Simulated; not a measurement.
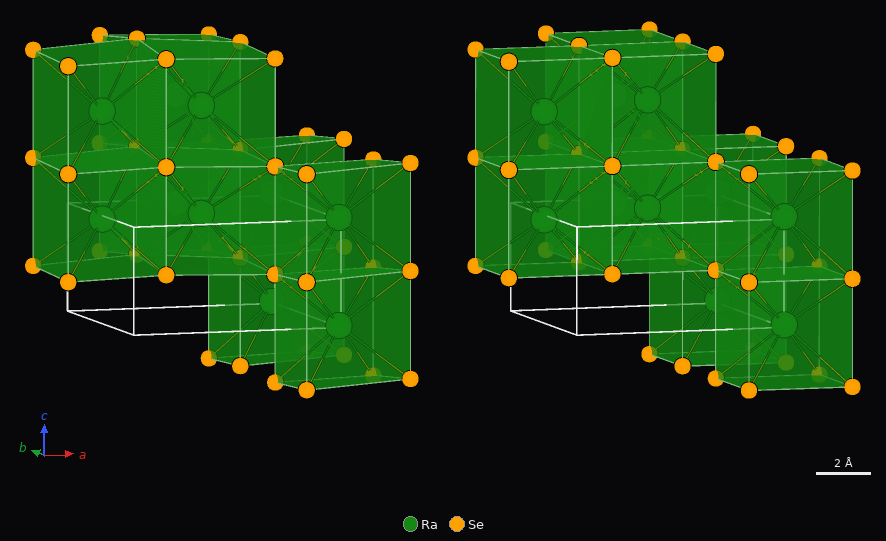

Two geometries of solid RaSe (built on the CsCl type) (coarse preliminary run), drawn at one scale. One is the start of a relaxation, the other its converged end. The picture is a polyhedral view of the cell of the calculation, repeated 1 × 1 × 2 with one cell outlined, seen slightly off an axis.

Computed with DFT PBE, scalar-relativistic, plane waves, PAW. (plane-wave cutoff 600 eV; k-point mesh 3 × 3 × 6; occupations gaussian; smearing width 0.05 eV; no spin polarisation; cell relaxed at fixed volume; force threshold 0.02 eV/Å; at most 80 steps)

Question: Which one is relaxed?

Answer: The right one is the relaxed one. Case: atoms moved at random (sigma 0.15 Å), then relaxed at fixed volume. A Se atom moves most relative to the cell: 0.32 Å in a general direction near [0 −1 −3]. By element the largest moves are Se 0.32 Å, Ra 0.25 Å. The drawn cell changes at constant volume: a 8.187 → 8.185 Å (0.0 %), b 8.187 → 8.175 Å (−0.1 %), c 4.093 → 4.100 Å (+0.2 %), α 90.0° → 89.9°. Among the contacts that change: Ra–Se 3.845 → 3.463 Å, Ra–Se 3.746 → 3.455 Å, Ra–Se 3.187 → 3.473 Å, Ra–Se 3.723 → 3.457 Å. The space group stays P1 (No. 1). Over 5 accepted moves (6 points after the start) the energy falls by 75.7 meV per atom. Largest force component: 1 eV/Å at the start, 0.012 eV/Å at the end. Pressure: 1.25 GPa at the start and 0.15 GPa at the end. At 1 point the geometry stayed and the basis and grid were re-selected for the new cell (energy shift of less than 0.05 meV per atom at most each time). The run took about 25 core-minutes on a shared host.
